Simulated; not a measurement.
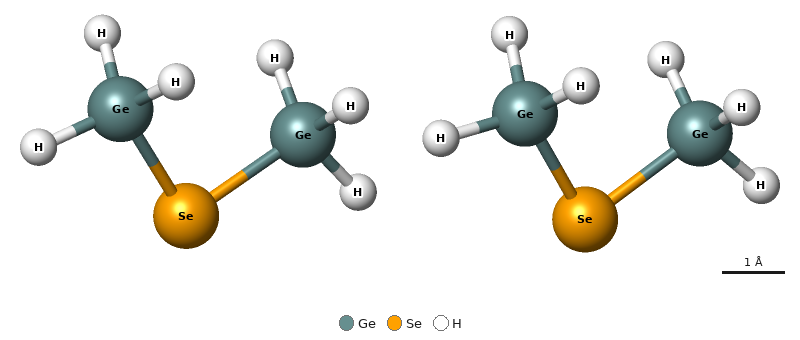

Two geometries of Ge2H6Se (coarse preliminary run), drawn at one scale. One is the start of a relaxation, the other its converged end. Style: ball-and-stick. Shown at a tilt.

Theory: RKS PBE-D4/def2-SVP. Set-up: force threshold 0.03 eV/Å; at most 200 steps.

> Which geometry has the lower energy?

The left one is the relaxed one. The start comes from a force field. After 4 geometry steps the energy has fallen by 3.70 kcal/mol. Largest force component: 1.7 eV/Å at the start, 0.012 eV/Å at the end. The atom that moves furthest after the best rigid fit is an H atom (0.16 Å). Largest moves by element: H 0.16 Å, Ge 0.11 Å, Se 0.06 Å. Among the contacts that change: Ge–Se 2.307 → 2.378 Å, Ge–H 1.619 → 1.552 Å, Ge–H 1.499 → 1.552 Å, Ge–H 1.600 → 1.548 Å. Among the angles between lasting bonds that change: Se–Ge–H 113.0° → 105.7°, Ge–Se–Ge 90.9° → 95.2°, H–Ge–H 113.1° → 109.4°. The run took about 50 core-seconds on a shared host.
